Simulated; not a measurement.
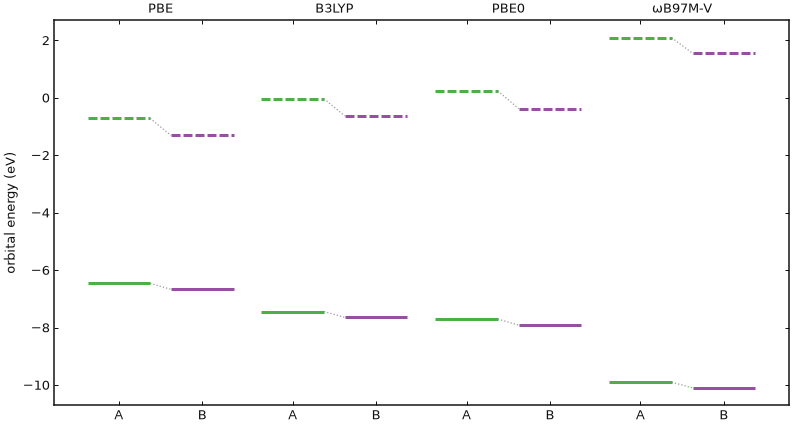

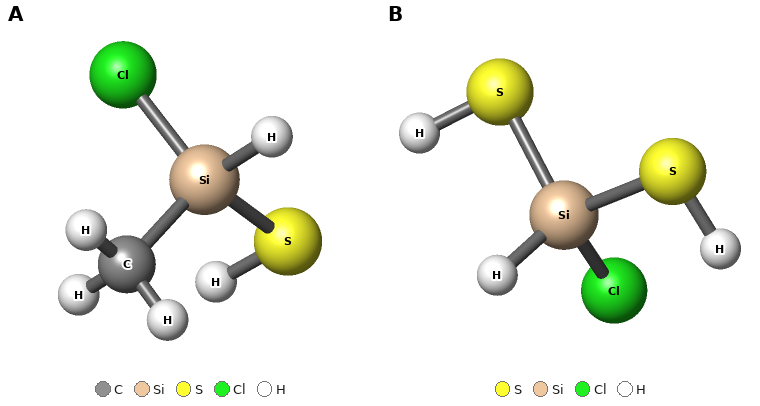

One change: A, CH₅ClSSi (SMILES C[Si@@H](S)Cl), becomes B, SiH₃S₂Cl (SMILES S[SiH](S)Cl). CH₃ on Si is replaced by SH. HOMO (solid) and LUMO (dashed) computed in def2-TZVPP at PBE0-D4/def2-TZVP geometries, both minima by their frequencies, gas phase. Empty levels above zero depend strongly on the basis.

### What does the change do to HOMO and LUMO?

PBE: the HOMO falls by 0.21 eV, the LUMO falls by 0.60 eV, and the separation goes from 5.75 to 5.36 eV. B3LYP: the HOMO falls by 0.20 eV, the LUMO falls by 0.60 eV, and the separation goes from 7.41 to 7.01 eV. PBE0: the HOMO falls by 0.21 eV, the LUMO falls by 0.62 eV, and the separation goes from 7.94 to 7.54 eV. ωB97M-V: the HOMO falls by 0.20 eV, the LUMO falls by 0.54 eV, and the separation goes from 11.99 to 11.65 eV.

### Do the functionals agree on the effect?

They agree on the direction for both levels; the HOMO shift lies between −0.21 and −0.20 eV and the LUMO shift between −0.62 and −0.54 eV, while the separations themselves differ by up to 6.3 eV between functionals.
